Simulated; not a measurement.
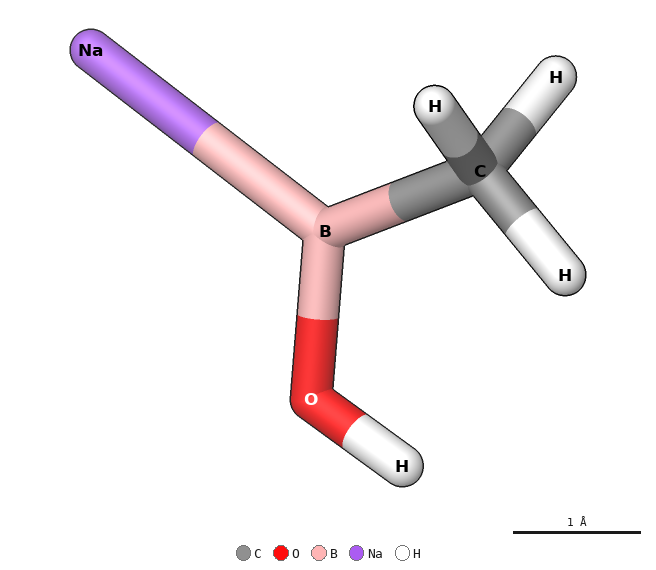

A stick model of a molecule.

Computed geometry: PBE0-D4/def2-TZVP optimisation. No frequency run is at hand to confirm it as a minimum.

Description:

It has 8 atoms: 1 carbon, 4 hydrogen, 1 boron, 1 sodium and 1 oxygen (CH4BNaO). This geometry has Cs symmetry. Coordination: 1 C tetrahedral; 1 O bent; 1 B trigonal planar.

More results for the same structure follow; atom numbers are the same in all pictures, views and colours differ.

Shape

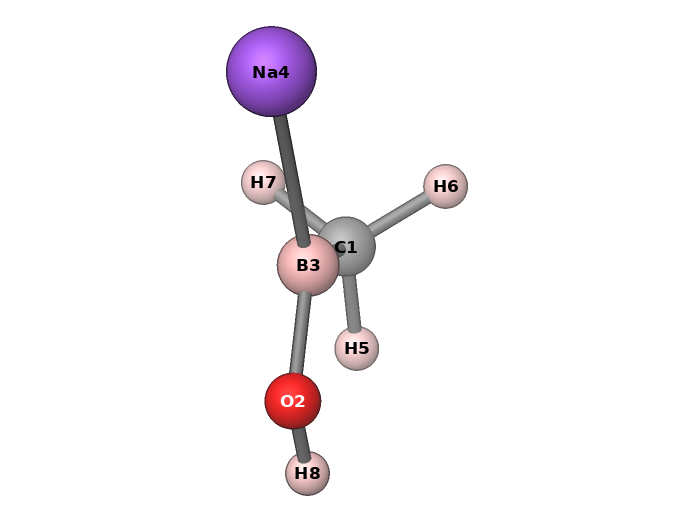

C1 lies behind B3. The molecule seen a little off the B3–C1 bond, B3 in front. Depth is shown by fading: the farther an atom, the more it takes the colour of the background. No frequency run is at hand to confirm it as a minimum.

Question: What is the torsion angle Na4–B3–C1–H5? The sign is positive where the front bond must turn clockwise to cover the back bond.

Answer: 180°, antiperiplanar (anti).

Electronic properties

No frequency run is at hand to confirm it as a minimum. Method: RKS PBE0-D4/def2-TZVPP.

What does the calculation give?

- HOMO energy (Kohn–Sham orbital): −4.20 eV
- LUMO energy (Kohn–Sham orbital): −1.09 eV
- HOMO–LUMO gap: 3.11 eV
- dispersion correction: −9.6 kJ/mol

Dipole moment

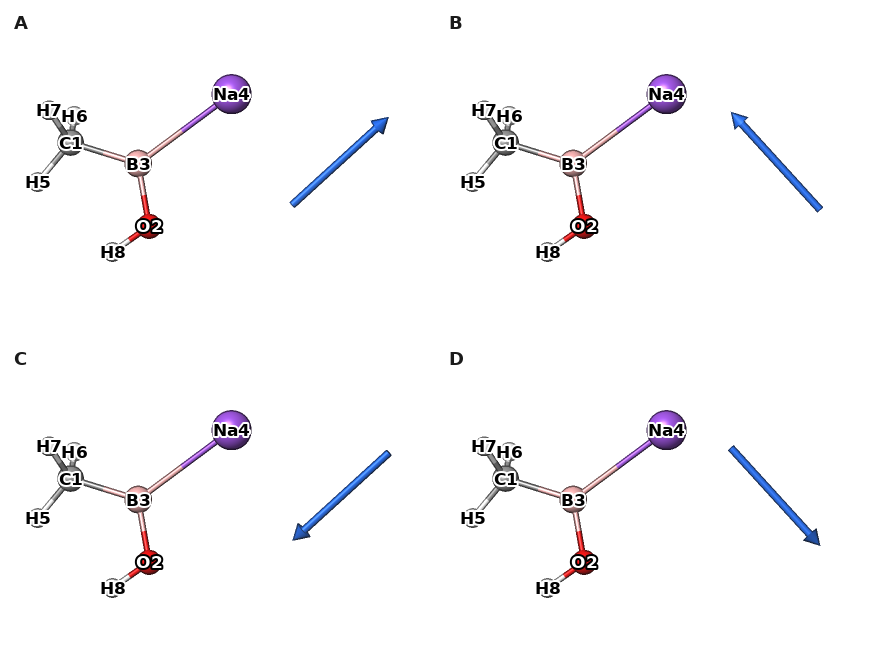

The same molecule four times, each with an arrow. No frequency run is at hand to confirm it as a minimum. Method: RKS PBE0-D4/def2-TZVP.

Question: Which arrow points along the dipole moment, from the negative to the positive end?

Answer: A. The dipole moment is 3.49 D; it points from the side of H5 to the side of Na4 (the outermost atoms at the two ends).

Charges

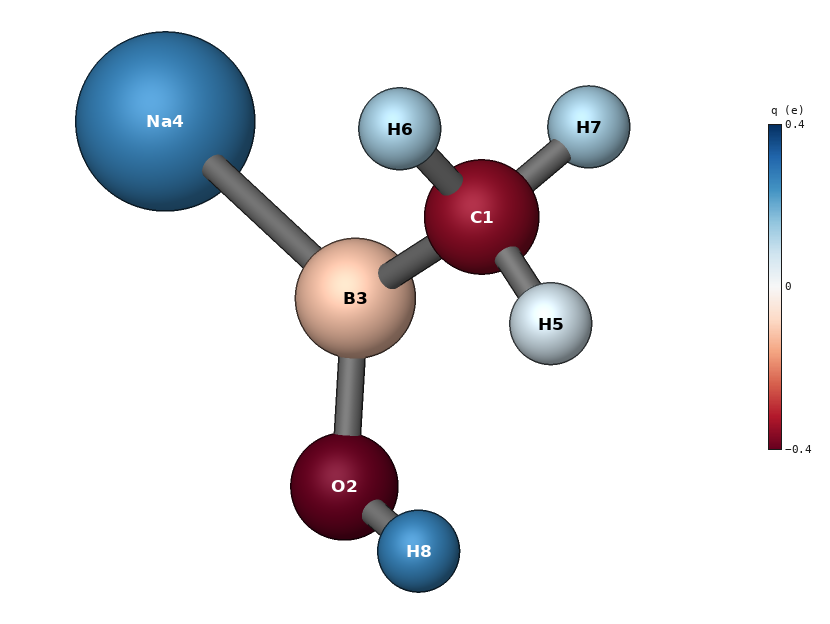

Atoms are coloured by their Mulliken charges. No frequency run is at hand to confirm it as a minimum. Method: RKS PBE0-D4/def2-TZVP.

List the Mulliken charges.

```
atom  value (e)
  C1      −0.36
  O2      −0.40
  B3      −0.11
 Na4       0.27
  H5       0.07
  H6       0.13
  H7       0.13
  H8       0.27
```

Mulliken values depend strongly on the basis set and can even reverse the polarity of a bond.

Wall-clock times with 8 atoms in the input: PBE0-D4/def2-TZVPP, 2.9 s; PBE0-D4/def2-TZVP, 24 s. They ran on 2 threads of Arm Neoverse V1. Launch command: `dft run in.yaml --threads 2 --pin off --events-out ev --progress --plain --max-ram 4352MiB`. The times give a sense of scale, and aren't a controlled comparison. The hosts were shared, so the times are rough. The program was a development build.
